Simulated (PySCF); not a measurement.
C4H8O2Si

The calculation's input:

```
{"job": {"xc": "CAM-B3LYP", "basis": "pcSseg-1", "solvent": "acetone", "kind": "nmr", "pop": true}, "charge": 0, "multiplicity": 1}
C      2.531641    -0.566539     0.330711
C      1.368123    -0.476556    -0.284289
C      0.227696     0.371622     0.184564
C     -0.889439    -0.505049     0.821952
O     -2.123295    -0.094817     0.319469
Si    -1.972059     0.906841    -0.970589
O     -0.345407     1.059626    -0.896966
H      2.742844    -0.007748     1.227498
H      3.318438    -1.204891    -0.032295
H      1.163510    -1.031832    -1.189114
H      0.578435     1.114498     0.911957
H     -0.730160    -1.559135     0.566816
H     -0.895212    -0.402878     1.909856
H     -2.333755     0.247296    -2.215485
H     -2.645775     2.157550    -0.667693
```

Run with:

```sh
OMP_NUM_THREADS=1 python ens_run.py task.json out
```

Geometry: GFN2-xTB.

Method: CAM-B3LYP/pcSseg-1, SCF density, in a acetone solvent model, non-relativistic in PySCF 2.14.0.

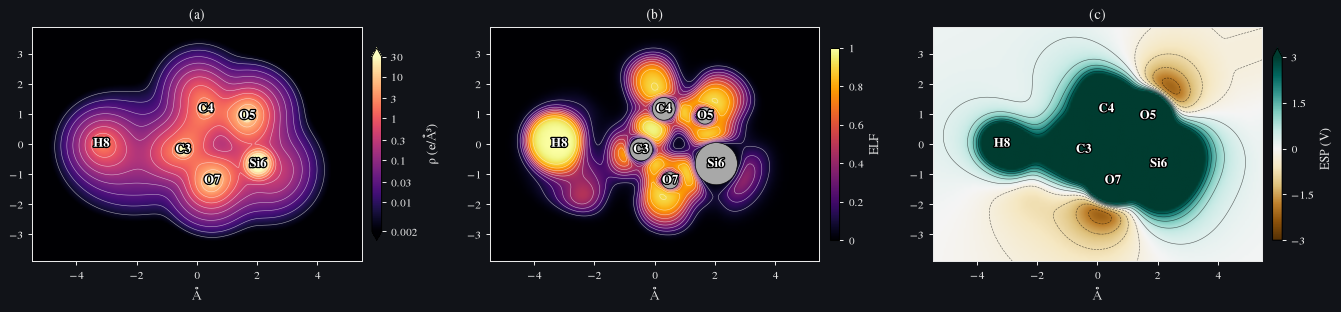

Figure 1. (a) electron density; (b) electron localisation function; (c) electrostatic potential on the plane of atoms O5, Si6 and O7. Grey discs cover the atomic cores in the ELF map.

Q: Describe what can be read from this map.

A: Atoms in the plane: C, O, Si and H.
C–O (1.39 Å): the density is about 2.1 e/Å³ at the midpoint, with its minimum of 1.8 e/Å³ about 0.5 Å from C; the ELF peaks at about 0.90 between the atoms; a shared but strongly polarised pair.
Si–O (1.64 Å): the density is about 1.2 e/Å³ at the midpoint; the ELF peaks at about 0.90 between the atoms, as expected for a polar covalent bond.
The ELF also peaks beside O7 and O5, away from the bonds: lone-pair regions.
In this plane, outside the dense part of the molecule, the potential is most negative (−2.2 V) near O7.

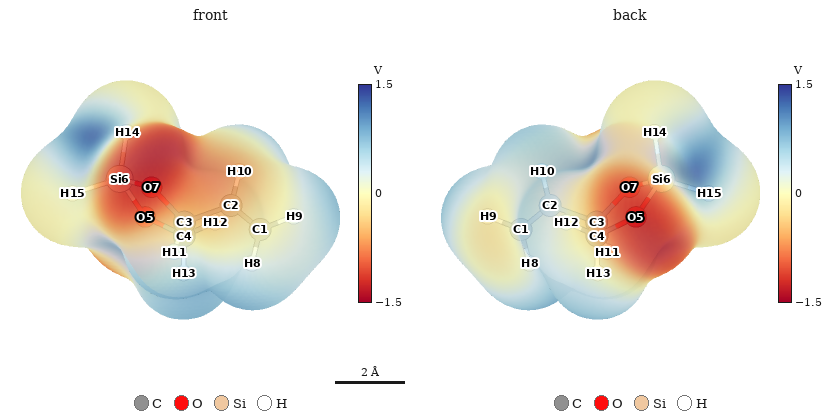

Figure 2. The molecular electrostatic potential painted on the density surface at 0.001 e/bohr³, seen from the front and from behind; the colour scale runs from red (negative) to blue (positive).

Q: Describe the electrostatic potential map.

A: The most negative region (about −1.4 V, or −32 kcal/mol for a unit charge) lies over O7, the most positive (about +1.2 V, or +28 kcal/mol for a unit charge) over Si6. O7 is a likely acceptor of a hydrogen bond.

Time and hardware: the CAM-B3LYP/pcSseg-1 NMR shielding run behind this (15 atoms in its input) took 35 s of wall time on one thread of Arm Neoverse V1, with a peak memory of 0.86 GiB. The host was shared, so the time is rough.
